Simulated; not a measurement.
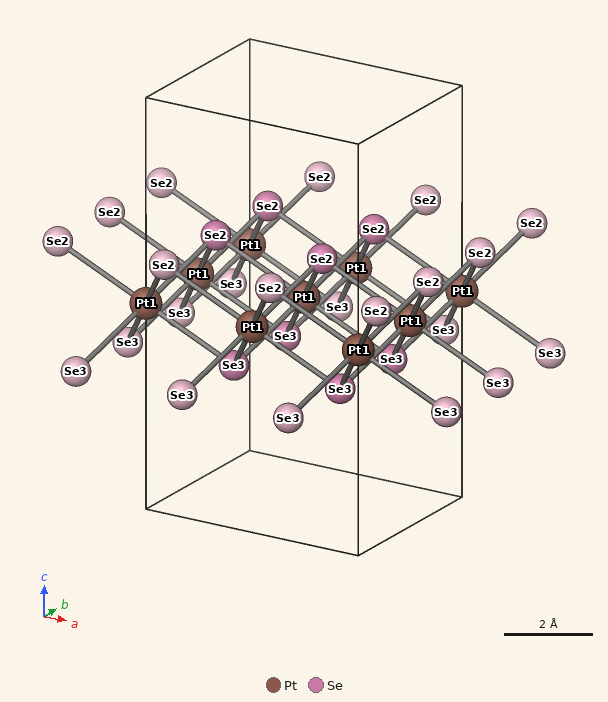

*The structure as given in the input (ball-and-stick view of the 2 × 2 repeat of the cell, with the vacuum cut short, seen slightly off an axis; neighbours outside the cell are drawn fainter; atoms are numbered from 1 in the order of the input).*

Near neighbours in the crystal (not all of them lie inside the picture): Pt has 6 Se at 2.51 Å; Se has 3 Pt at 2.51 Å.

# Single-point calculation of PtSe₂

System: PtSe₂ (slab, 3 atoms in the cell).
Method: DFT, HSE06 with spin-orbit coupling, plane waves, PAW (unnamed code).

The run did not end well. The geometry comes from this level: r2SCAN. Figures and captions count atoms from 1; the log counts them from 0 in places.

## What the program printed
```
scf.n_extra_bands = 8 over 50 filled bands (N_el = 50.0): the run solves 58 bands
Engine: dft, aarch64-unknown-linux-gnu
Pseudopotentials: kind: paw_fr
Pseudopotential: Pt, paw_fr, valence charge 18, recommended cutoff 420 eV (normal), Pt.paw#standard-fr
Pseudopotential: Se, paw_fr, valence charge 16, recommended cutoff 420 eV (normal), Se.paw#standard-fr
Functional definition: HSE06
  parameter a = 0.25
  parameter omega = 0.11/bohr
  exchange = pbe_x - a*pbe_x_sr(omega) + a*exact_x_sr(omega)
  correlation = pbe_c
davidson cushion auto → on  (no smearing: the cushion is to keep the highest requested band from converging to the state above it; pin scf.eigensolver.cushion to override)
non-collinear run that drives no moment, with spin-orbit: no starting moment large enough to seed its density (crystal.atoms[].spin), no starting occupations that ask for one, no magnetisation constraint and no magnetic field, so the semilocal B_xc is pinned to zero
Crystal: 3 atoms, lattice volume = 356.949 Å³
Basis set: ecut = 420 eV, 7025 PW (Γ)
Bands: 58, of which v1, the nominal top of the filled ones, is band 50 counted from 1 (49 counted from 0)
Symmetry: 12 space group operations + 12 with time reversal
Magnetic group: BNS 164.86 (UNI 1316), of the structure as read, at distance tolerance 7.1e-5 Å
k-points: 7 of 36
Projection manifold: j_resolved (fully-relativistic pseudo-atomic orbitals)
Non-local potential: Pt, projectors of the file, l = 0: 3, l = 1: 4, l = 2: 4, l = 3: 2
Non-local potential: Se, projectors of the file, l = 0: 2, l = 1: 4, l = 2: 6, l = 3: 2
PAW form: soft (Blöchl's): semilocal exchange-correlation on the pseudo side does not see the compensation charge
PAW frozen core: Pt, regenerated for the run's functional, and the local potential with it (the file was generated under x = pbe(κ = 0.804, μ = 0.2195149727645171), c = pbe(β = 0.06672455060314922))
PAW frozen core: Se, regenerated for the run's functional, and the local potential with it (the file was generated under x = pbe(κ = 0.804, μ = 0.2195149727645171), c = pbe(β = 0.06672455060314922))
PAW one-centre angular grid: Pt, 590 points (default); XC on 96 Gauss nodes
PAW one-centre angular grid: Se, 590 points (default); XC on 193 of its mesh's 2701 points in the sphere
Initial density: superposition of atomic densities (neutral atoms: chi_scale 0, normalization atom)
Initial wavefunctions: pseudopotential atomic-orbital guess
Functional: x = pbe(κ = 0.804, μ = 0.2195149727645171), c = pbe(β = 0.06672455060314922), warm-up for x = pbe(κ = 0.804, μ = 0.2195149727645171) + 0.25 (exact − pbe) at short range (hse, ω = 0.20786987370883472 Å⁻¹), c = pbe(β = 0.06672455060314922); HSE06 as pw.x's `hse` composes it (authors' and Libxc's form: `xc: wpbeh`)
iter 1 solved again at ethr=9.56e-3 eV; its pass at ethr=1.00e-1 eV (dr2=4.78e0 eV) is discarded
SCF iter   1: F=—  HF=-23498.166511 eV  |F-HF|=—  |Δ(HF+E_count)|=         —  Δρ=3.55e-2  dr2=4.83e0  dr2_m=0.00e0 (ungated)  ethr=9.56e-3  |M|=0.00e0 ∫|m|=0.00e0 μB  |m|>n=0.0e0 m-floor=0.0e0 τ_xc=0.0e0  β_m=0.30  ⟨swp⟩=7.1  Hψ=2477  notcnv=0
preconditioner: auto → none  [insulator: Δε(μ)=1.738 eV  Ē_g=8.828 eV  n_scr=24 (ndim 8)  ℏωp=9.2 eV  f_vac=0.787]
SCF iter   2: F=—  HF=-23497.545991 eV  |F-HF|=—  |Δ(HF+E_count)|=   6.21e-1  Δρ=1.54e-2  dr2=1.44e0  dr2_m=0.00e0 (ungated)  ethr=9.56e-3  |M|=0.00e0 ∫|m|=0.00e0 μB  |m|>n=0.0e0 m-floor=0.0e0 τ_xc=0.0e0  β_m=0.26  ⟨swp⟩=3.4  Hψ=1065  notcnv=0
SCF iter   3: F=—  HF=-23497.305687 eV  |F-HF|=—  |Δ(HF+E_count)|=   2.40e-1  Δρ=1.15e-2  dr2=1.59e-1  dr2_m=0.00e0 (ungated)  ethr=2.87e-3  |M|=0.00e0 ∫|m|=0.00e0 μB  |m|>n=0.0e0 m-floor=0.0e0 τ_xc=0.0e0  β_m=0.44  ⟨swp⟩=3.4  Hψ=982  notcnv=0  defer=1
iter 4 solved again at ethr=2.02e-5 eV; its pass at ethr=3.18e-4 eV (dr2=1.01e-2 eV) is discarded
SCF iter   4: F=—  HF=-23497.288831 eV  |F-HF|=—  |Δ(HF+E_count)|=   1.69e-2  Δρ=2.91e-3  dr2=9.75e-3  dr2_m=0.00e0 (ungated)  ethr=2.02e-5  |M|=0.00e0 ∫|m|=0.00e0 μB  |m|>n=0.0e0 m-floor=0.0e0 τ_xc=0.0e0  β_m=0.47  ⟨swp⟩=4.4  Hψ=2003  notcnv=0  defer=8
SCF iter   5: F=—  HF=-23497.288592 eV  |F-HF|=—  |Δ(HF+E_count)|=   2.39e-4  Δρ=4.26e-4  dr2=2.26e-4  dr2_m=0.00e0 (ungated)  ethr=1.95e-5  |M|=0.00e0 ∫|m|=0.00e0 μB  |m|>n=0.0e0 m-floor=0.0e0 τ_xc=0.0e0  β_m=0.61  ⟨swp⟩=3.1  Hψ=920  notcnv=0  defer=4
SCF iter   6: F=-23497.288670 eV  HF=-23497.288683 eV  |F-HF|=1.22e-5  |Δ(HF+E_count)|=   9.09e-5  Δρ=6.98e-5  dr2=1.26e-5  dr2_m=0.00e0 (ungated)  ethr=4.51e-7  |M|=0.00e0 ∫|m|=0.00e0 μB  |m|>n=0.0e0 m-floor=0.0e0 τ_xc=0.0e0  ⟨swp⟩=5.4  Hψ=1468  notcnv=0  defer=4
SCF 1 stopped early in 6 iterations: F = -23497.288670 eV  dr2 = 1.26e-5
  greatest PAW one-centre occupation: 1.000 electrons in one spin orbital (limit 2), on the Pt atom at site 0 (counted from 0), in its partial waves of l = 0
Projection manifold: j_resolved (fully-relativistic pseudo-atomic orbitals)
Initial density: handed on by an earlier stage of this run
Initial wavefunctions: those handed on with the density
Functional: x = pbe(κ = 0.804, μ = 0.2195149727645171) + 0.25 (exact − pbe) at short range (hse, ω = 0.20786987370883472 Å⁻¹), c = pbe(β = 0.06672455060314922); HSE06 as pw.x's `hse` composes it (authors' and Libxc's form: `xc: wpbeh`)
Exchange kernel: α = 0.2500, screened, ω = 0.2079 Å⁻¹, Wigner–Seitz truncation, v(0) = 1046.4895 eV·Å³, q-mesh 6×6×1, nearest image of the exchange supercell L = 22.22 Å, pair-density grid 24×24×216, without the augmentation charges, whose exchange is taken in its separable form by FFT convolution over the k-point mesh (the finest that the files' search goes to), smooth part of the exact exchange by density-matrix convolution
Frozen-core exchange: fock
SCF iter   1: F=—  HF=-23477.755459 eV  |F-HF|=—  |Δ(HF+E_count)|=         —  Δρ=2.78e-3  dr2=9.32e-3  dr2_m=0.00e0 (ungated)  ethr=2.52e-7  |M|=0.00e0 ∫|m|=0.00e0 μB  |m|>n=0.0e0 m-floor=0.0e0 τ_xc=0.0e0  β_m=0.30  ⟨swp⟩=14.4  Hψ=2414  notcnv=0
preconditioner: auto → none  [insulator: Δε(μ)=1.955 eV  Ē_g=10.205 eV  n_scr=24 (ndim 8)  ℏωp=9.2 eV  f_vac=0.791]
SCF iter   2: F=—  HF=-23477.748130 eV  |F-HF|=—  |Δ(HF+E_count)|=   7.33e-3  Δρ=1.54e-3  dr2=3.05e-3  dr2_m=0.00e0 (ungated)  ethr=2.52e-7  |M|=0.00e0 ∫|m|=0.00e0 μB  |m|>n=0.0e0 m-floor=0.0e0 τ_xc=0.0e0  β_m=0.47  ⟨swp⟩=4.0  Hψ=1666  notcnv=0
SCF iter   3: F=—  HF=-23477.746100 eV  |F-HF|=—  |Δ(HF+E_count)|=   2.03e-3  Δρ=3.89e-4  dr2=1.78e-3  dr2_m=0.00e0 (ungated)  ethr=2.52e-7  |M|=0.00e0 ∫|m|=0.00e0 μB  |m|>n=0.0e0 m-floor=0.0e0 τ_xc=0.0e0  β_m=0.55  ⟨swp⟩=4.3  Hψ=1539  notcnv=0
SCF iter   4: F=—  HF=-23477.760852 eV  |F-HF|=—  |Δ(HF+E_count)|=   1.48e-2  Δρ=5.53e-4  dr2=4.68e-4  dr2_m=0.00e0 (ungated)  ethr=2.52e-7  |M|=0.00e0 ∫|m|=0.00e0 μB  |m|>n=0.0e0 m-floor=0.0e0 τ_xc=0.0e0  β_m=0.55  ⟨swp⟩=5.3  Hψ=1710  notcnv=0  defer=20
SCF iter   5: F=—  HF=-23477.760728 eV  |F-HF|=—  |Δ(HF+E_count)|=   1.24e-4  Δρ=7.74e-5  dr2=6.26e-5  dr2_m=0.00e0 (ungated)  ethr=2.52e-7  |M|=0.00e0 ∫|m|=0.00e0 μB  |m|>n=0.0e0 m-floor=0.0e0 τ_xc=0.0e0  β_m=0.66  ⟨swp⟩=3.6  Hψ=1268  notcnv=0  defer=4
SCF iter   6: F=-23477.761141 eV  HF=-23477.761146 eV  |F-HF|=4.40e-6  |Δ(HF+E_count)|=   4.18e-4  Δρ=9.57e-5  dr2=1.02e-5  dr2_m=0.00e0 (ungated)  ethr=1.57e-8  |M|=0.00e0 ∫|m|=0.00e0 μB  |m|>n=0.0e0 m-floor=0.0e0 τ_xc=0.0e0  ⟨swp⟩=5.7  Hψ=1559  notcnv=0  defer=12
SCF 2 stopped early in 6 iterations: F = -23477.761141 eV  dr2 = 1.02e-5
hybrid outer 1: dexx = +1.817e-2 eV, tail = 1.91e-4 eV
Projection manifold: j_resolved (fully-relativistic pseudo-atomic orbitals)
Exchange kernel: α = 0.2500, screened, ω = 0.2079 Å⁻¹, Wigner–Seitz truncation, v(0) = 1046.4895 eV·Å³, q-mesh 6×6×1, nearest image of the exchange supercell L = 22.22 Å, pair-density grid 24×24×216, without the augmentation charges, whose exchange is taken in its separable form by FFT convolution over the k-point mesh (the finest that the files' search goes to), smooth part of the exact exchange by density-matrix convolution
Frozen-core exchange: fock
SCF iter   1: F=—  HF=-23477.761630 eV  |F-HF|=—  |Δ(HF+E_count)|=         —  Δρ=4.50e-5  dr2=2.67e-6  dr2_m=0.00e0 (ungated)  ethr=1.91e-6  |M|=0.00e0 ∫|m|=0.00e0 μB  |m|>n=0.0e0 m-floor=0.0e0 τ_xc=0.0e0  β_m=0.30  ⟨swp⟩=3.9  Hψ=930  notcnv=0
preconditioner: auto → none  [insulator: Δε(μ)=2.018 eV  Ē_g=10.229 eV  n_scr=24 (ndim 8)  ℏωp=9.2 eV  f_vac=0.792]
SCF iter   2: F=—  HF=-23477.761634 eV  |F-HF|=—  |Δ(HF+E_count)|=   3.89e-6  Δρ=1.82e-5  dr2=6.20e-7  dr2_m=0.00e0 (ungated)  ethr=4.86e-9  |M|=0.00e0 ∫|m|=0.00e0 μB  |m|>n=0.0e0 m-floor=0.0e0 τ_xc=0.0e0  β_m=0.65  ⟨swp⟩=5.1  Hψ=1663  notcnv=0  defer=2
SCF iter   3: F=—  HF=-23477.761634 eV  |F-HF|=—  |Δ(HF+E_count)|=   1.05e-7  Δρ=5.04e-6  dr2=3.57e-7  dr2_m=0.00e0 (ungated)  ethr=7.72e-10  |M|=0.00e0 ∫|m|=0.00e0 μB  |m|>n=0.0e0 m-floor=0.0e0 τ_xc=0.0e0  β_m=0.74  ⟨swp⟩=3.9  Hψ=1138  notcnv=0  defer=2
SCF iter   4: F=-23477.761636 eV  HF=-23477.761636 eV  |F-HF|=2.23e-8  |Δ(HF+E_count)|=   1.74e-6  Δρ=4.51e-6  dr2=4.43e-8  dr2_m=0.00e0 (ungated)  ethr=1.26e-10  |M|=0.00e0 ∫|m|=0.00e0 μB  |m|>n=0.0e0 m-floor=0.0e0 τ_xc=0.0e0  ⟨swp⟩=5.6  Hψ=1502  notcnv=0  defer=18
SCF 3 converged in 4 iterations: F = -23477.761636 eV  dr2 = 4.43e-8
```

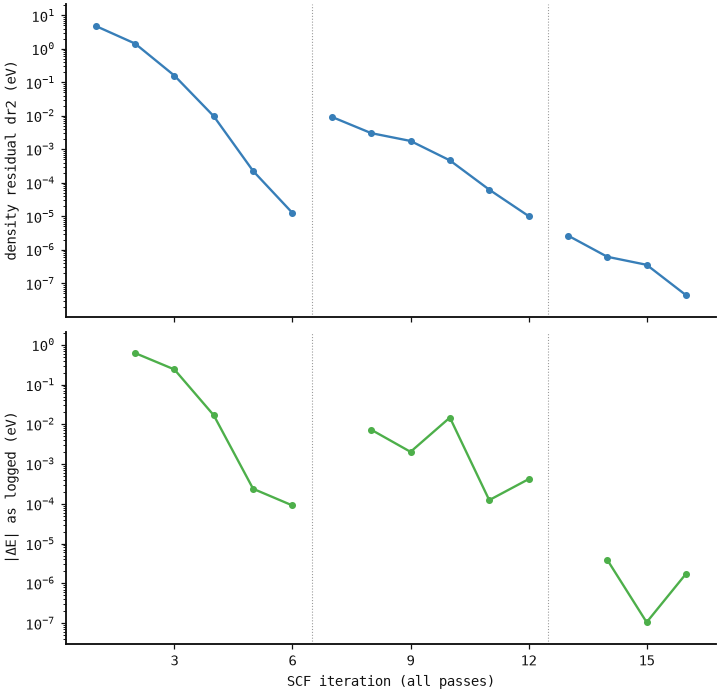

*Convergence of the self-consistent field: density residual dr2 and size of the energy change against the SCF iteration. The run starts with a semilocal functional; after that each stretch between dotted lines is one SCF of the hybrid functional between two exact rebuilds of the exchange operator by the outer loop. Early passes are stopped at a loose threshold.*

The passes take 6, 6 and 4 iterations.

```
hybrid outer 2: dexx = +2.620e-6 eV, tail = 1.80e-7 eV, Δε = 3.50e-3 eV (about 1.84e-4 eV left of the loop's levels)
NSCF: frozen V_eff on 6 k-points
```

This output came from the following input.

## The input
```yaml
crystal:
  lattice:
    - [3.7027862523, 0.0, 0.0]
    - [-1.8513931261, 3.2067069593, 0.0]
    - [0.0, 0.0, 30.0620632936]
  atoms:
    - { symbol: Pt, position: [0.0, 0.0, 0.2993806484] }
    - { symbol: Se, position: [0.3333333333, 0.6666666667, 0.3432360092] }
    - { symbol: Se, position: [0.6666666667, 0.3333333333, 0.2555252876] }
  periodic: [true, true, false]
kpoints:
  mp_grid: { grid: [6, 6, 1] }
  band_path:
    path:
      - [0.0, 0.0, 0.0]
      - [0.5, 0.0, 0.0]
      - [0.3333333333, 0.3333333333, 0.0]
      - [-0.083333, 0.041667, 0.0]
      - [0.0, 0.229167, 0.0]
      - [0.2, 0.0, 0.0]
    npoints: 1
hamiltonian:
  xc: hse06
scf:
  occupations: { method: fixed }
  n_extra_bands: 8
magnetization:
  noncollinear: true
  spin_orbit: true
output:
  eigenvalues: true
```

Launch command:
```bash
dft run input.yaml --threads 4 --pin off --max-ram 7372MiB --backend cpu --events-out ev --progress --plain --runs-dir out
```

## What the run reported

```tsv
quantity	value
outcome	stopped at the time limit
hardware	4 threads of Arm Neoverse V1, 24 GiB of memory available, shared host
wall time	13 min (CPU time 50 min)
peak memory	6.2 GiB
```

## What went wrong

The run was cut off by its time limit, so the output is incomplete.
